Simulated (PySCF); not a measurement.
Run report: C6H5F, NMR shielding calculation

The run: NMR shielding calculation of C6H5F. Method and program: GIAO B3LYP/6-31G NMR shielding, non-relativistic, gas phase (PySCF 2.14.0).

The geometry comes from this level: GFN2-xTB. Figures and captions count atoms from 1; the log counts them from 0 in places.

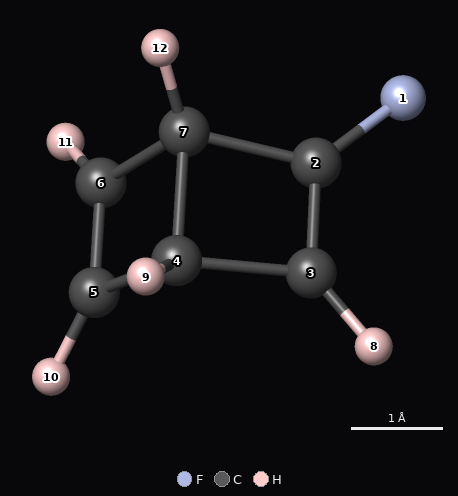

The structure as given in the input (ball-and-stick view, seen at a tilt; atoms are numbered from 1 in the order of the input). Bond lengths as drawn: C–C 1.33 to 1.56 Å, C–F 1.34 Å and C–H 1.07 to 1.08 Å.

**The input**
```
{"job": {"kind": "nmr", "xc": "B3LYP", "basis": "6-31G", "pop": false}, "charge": 0, "multiplicity": 1}
F      1.014487     2.467337    -0.249567
C      0.810461     1.163907    -0.043687
C      1.390001     0.052501    -0.478659
C      0.404263    -0.827079     0.266955
C     -0.894513    -1.069713    -0.473476
C     -1.463335     0.054531    -0.053057
C     -0.264164     0.491370     0.764336
H      2.199094    -0.181433    -1.140446
H      0.788968    -1.590088     0.931946
H     -1.184565    -1.867519    -1.129522
H     -2.402665     0.543673    -0.225611
H     -0.396832     0.761826     1.804761
```

The first line tells a small driver script what to run in PySCF; the rest is the geometry in Å.

Machine: 1 CPU thread, shared host.

Command:
```bash
OMP_NUM_THREADS=1 python <driver script> task.json out
```

**Output**
```
coarse grid: 10704 points
cycle   1  E = -331.2402609446  dE =  1.422e+00  |g| = 5.218e-01  |ddm| = 3.614e+00
cycle   2  E = -331.1866267538  dE =  5.363e-02  |g| = 7.437e-01  |ddm| = 1.241e+00
cycle   3  E = -331.2976527978  dE = -1.110e-01  |g| = 1.077e-01  |ddm| = 7.211e-01
cycle   4  E = -331.3005013639  dE = -2.849e-03  |g| = 4.366e-02  |ddm| = 1.690e-01
cycle   5  E = -331.3009362793  dE = -4.349e-04  |g| = 1.667e-02  |ddm| = 5.744e-02
cycle   6  E = -331.3010041155  dE = -6.784e-05  |g| = 2.206e-03  |ddm| = 2.108e-02
cycle   7  E = -331.3010052727  dE = -1.157e-06  |g| = 7.373e-04  |ddm| = 3.511e-03
final grid: 105712 points
cycle   8  E = -331.2593899304  dE = -9.293e-06  |g| = 6.670e-03  |ddm| = 2.357e-02
cycle   9  E = -331.2593794841  dE =  1.045e-05  |g| = 1.007e-02  |ddm| = 1.745e-02
cycle  10  E = -331.2593997179  dE = -2.023e-05  |g| = 1.123e-03  |ddm| = 1.098e-02
cycle  11  E = -331.2593999943  dE = -2.764e-07  |g| = 2.806e-04  |ddm| = 1.461e-03
cycle  12  E = -331.2594000131  dE = -1.889e-08  |g| = 8.399e-05  |ddm| = 3.586e-04
cycle  13  E = -331.2594000150  dE = -1.835e-09  |g| = 2.574e-05  |ddm| = 1.237e-04
cycle  14  E = -331.2594000151  dE = -1.698e-10  |g| = 7.045e-06  |ddm| = 3.345e-05
```

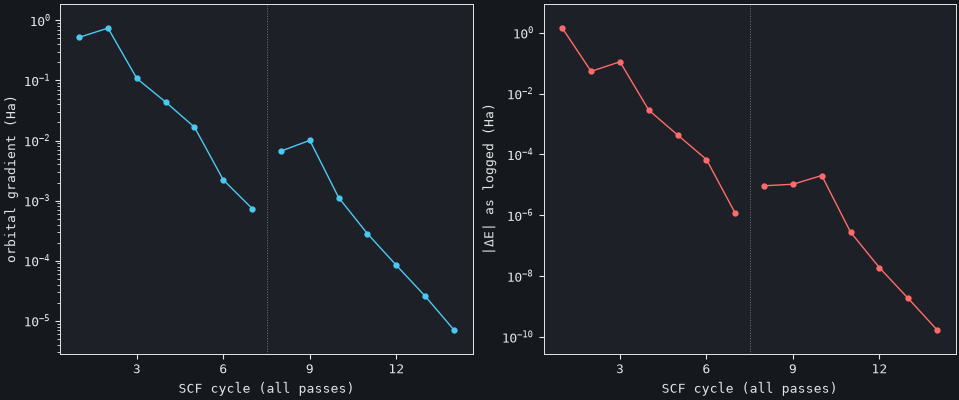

Convergence of the self-consistent field: orbital gradient and size of the energy change against the SCF cycle. The dotted line marks the change from a coarse to the final integration grid. The first 7 cycles use a coarse grid, the final grid takes over at cycle 8, and the field converges after 14 cycles in all.

```
converged SCF energy = -331.2594000151

GIAO shielding tensors (ppm)
atom      isotropic    diamagn.    paramagn.     s11        s22        s33       span
  0 F      265.006     471.934    -206.928    149.498    272.548    372.972    223.474
  1 C       33.587     254.138    -220.552    -55.228     54.384    101.604    156.832
  2 C       85.585     258.459    -172.874     14.721     83.482    158.551    143.830
  3 C      155.045     255.838    -100.793    130.974    156.104    178.057     47.083
  4 C       55.149     258.296    -203.147    -45.961     44.590    166.817    212.778
  5 C       58.048     257.849    -199.800    -42.433     47.284    169.295    211.728
  6 C      140.631     257.406    -116.776    121.143    144.410    156.339     35.196
  7 H       27.547      30.283      -2.735     25.890     26.323     30.429      4.540
  8 H       29.585      31.522      -1.936     27.475     28.036     33.245      5.771
  9 H       26.124      30.139      -4.015     24.747     25.950     27.676      2.929
 10 H       26.089      30.041      -3.952     24.602     25.897     27.769      3.167
 11 H       29.118      31.678      -2.559     27.467     27.936     31.952      4.485
```

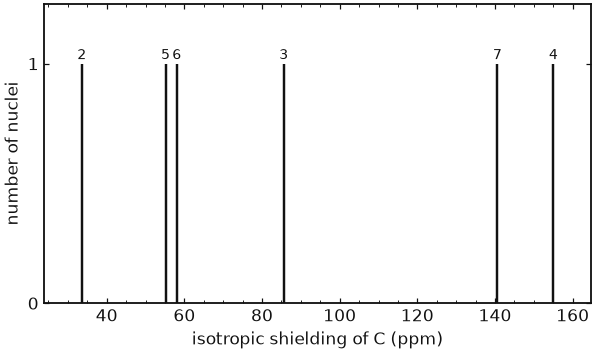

Isotropic shieldings of the carbon nuclei in this fixed geometry, labelled by atom number; shielding grows to the right, so chemical shift grows to the left. The least shielded is C2 (33.6 ppm), the most shielded C4 (155.0 ppm).

**Key numbers**

- outcome: converged
- total energy: −331.259400 hartree
- HOMO: −6.54 eV
- LUMO: −0.21 eV
- dipole moment: 1.66 D
- isotropic shielding, F: 265.0 ppm
- isotropic shielding, C: 33.6 to 155.0 ppm
- isotropic shielding, H: 26.1 to 29.6 ppm
- wall time: 17 s
- peak memory: 0.47 GiB

**Remarks**

Settings chosen away from the usual ones: B3LYP/6-31G.

Hardware used: one thread of Intel Xeon at 2.5 GHz. The machine was shared with other jobs.
